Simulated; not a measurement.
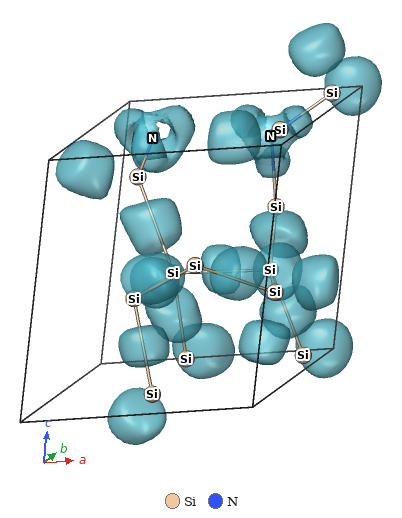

Figure 1: Si5N. Isosurface of the electron localisation function at 0.8 (cyan), seen slightly off an axis. Only the valence region is drawn (cores and ρ < 0.01 e/Å³ removed). Sticks mark near contacts.

Space group P1; a cell that goes back to a database of computed crystals (as listed there, or changed since), not necessarily the ambient phase; a generated structure, not necessarily the stable one; changed on purpose from its base cell (volume × 1.06, shape and atoms relaxed); computed pressure about −4 GPa in this cell.

Method: DFT PBE, scalar-relativistic, plane waves, PAW.

Core electrons are frozen (PAW), and the valence fields are smoothed inside the atomic spheres.

**What do the ELF domains correspond to?**

At this value the surface marks out 17 regions between bonded Si–Si atoms (shared pairs) and two regions on N in which the atom's valence shell and bonds are merged, counted in one cell of 12 atoms. Any copies at cell faces, edges or corners count once.

Values along some short contacts:
Si–N (1.77 Å): the ELF peaks at about 0.90 between the atoms, as expected for a polar covalent bond. Si–Si (2.35 Å): the ELF peaks at about 0.95 between the atoms (a shared electron pair).

The PBE fixed-volume relaxation behind this (12 atoms in its input) needed 3.4 min on one thread of AMD EPYC 9R45 (Zen 5), with a peak memory of 0.93 GiB. Command: `dft run input.yaml --threads 1 --pin off --max-ram 2560MiB --backend cpu --events-out ev --progress --plain --runs-dir out`. The host was shared, so the time is rough. The program was a development build.
